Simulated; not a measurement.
**NaYbS₂: single-point calculation**

NaYbS₂ (R-3m, 4 atoms in the cell), set up with DFT, PBE, plane waves, norm-conserving potentials, Ueff = 6 eV on Yb f.

The structure was built on a prototype by a generator; it need not be a known phase.

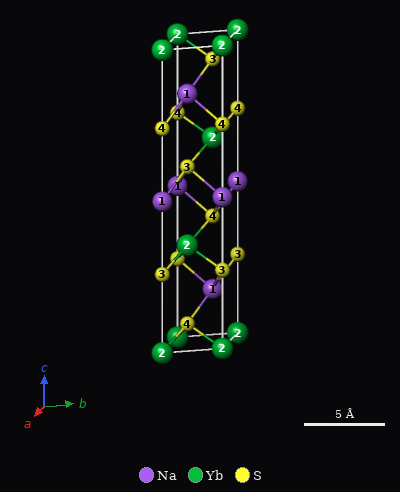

*The input geometry (ball-and-stick view of the cell 3 times as large as that of the calculation, set on its symmetry axes, seen slightly off an axis; atoms are numbered from 1 in the order of the input).*

Near neighbours in the crystal (not all of them lie inside the picture): Na has 6 S at 2.92 Å; Yb has 6 S at 2.71 Å; S has 3 Na at 2.92 Å and 3 Yb at 2.71 Å.

The input
```yaml
crystal:
  lattice:
    - [1.974223158607, 1.139818272079, 6.606981534497]
    - [-1.974223158607, 1.139818272079, 6.606981534497]
    - [0.0, -2.279636544108, 6.606981534506]
  atoms:
    - { symbol: Na, position: [0.5, 0.5, 0.5] }
    - { symbol: Yb, position: [0.0, 0.0, 0.0], spin: 1.0 }
    - { symbol: S, position: [0.2591259524, 0.2591259524, 0.2591259524] }
    - { symbol: S, position: [0.7408740476, 0.7408740476, 0.7408740476] }
basis:
  ecutwfc: 420
  ecutrho_ratio: 4
kpoints:
  mp_grid: { grid: [8, 8, 8] }
hamiltonian:
  xc: pbe
  hubbard: { sites: [{ species: Yb, l: f, u_eff: 6.0 }], double_counting: amf }
  pseudopotentials: { kind: nc, accuracy: standard }
scf:
  occupations: { method: gaussian, width: 0.05 }
  mixing: { algorithm: anderson, beta: 0.2, ndim: 2 }
output:
  forces: true
  stress: true
magnetization:
  spin_polarized: true
```

Machine: 2 threads of Arm Neoverse V2, 24 GiB of memory available, shared host.

Run as:
```bash
dft run input.yaml --threads 2 --pin off --max-ram 2662MiB --backend cpu --events-out ev --progress --plain --runs-dir out
```

The program's output
```
Error: no pseudopotential record for Yb at [file] Nothing was run.
  By this build's list the table `kind: nc`, `accuracy: standard` of `hamiltonian.pseudopotentials` has no Yb in this build's library.
Fix: take Yb from another table that serves this run, or name a record of your own for Yb alone.
  `kind`, and `accuracy` or `source` (`level` with this project's own files alone, `core` of norm-conserving files with no table named), under `hamiltonian.pseudopotentials` apply to every element of the deck. For PBE this build's library has files of Yb, which may not all serve this run, under
    kind: nc       accuracy: lanthanide_3plus (`lanthanide_3plus` for 3+ ions alone)
    kind: paw      source: dft or jth, or accuracy: standard or stringent (the limits of `source: dft`: that key's Limitations)
  To change Yb alone, name a record of the deck's `kind` under `hamiltonian.pseudopotentials.paw`, as `Yb: <path>` (`python -m dft.pseudopotential add <file.upf> <file.paw>` makes one from a UPF file).
  `python` is the interpreter of the environment that holds the engine's wheel, or a checkout's `.venv/bin/python`.
```

What the run reported

| quantity | value |
| --- | --- |
| outcome | refused by the program |
| space group (tolerance 0.01 Å) | R-3m (166) |

Settings chosen away from the usual ones: hamiltonian.pseudopotentials = {"kind": "nc", "accuracy": "standard"}, scf.mixing.algorithm = "anderson", scf.mixing.beta = 0.2, scf.mixing.ndim = 2, hamiltonian.hubbard = {"sites": [{"species": "Yb", "l": "f", "u_eff": 6.0}], "double_counting": "amf"}. The program refused the input: “no pseudopotential record for Yb at [file] Nothing was run. By this build's list the table `kind: nc`, `accuracy: standard` of `hamiltonian.pseudopotentials` has no Yb in this build's library. Fix: take Yb from another table that serves this run, or name a record of your own for Yb alone …”

Run time: the run behind this (4 atoms in its input) lasted 0.03 s of wall time on 2 threads of Arm Neoverse V2. The machine was shared, and the program was a development build.
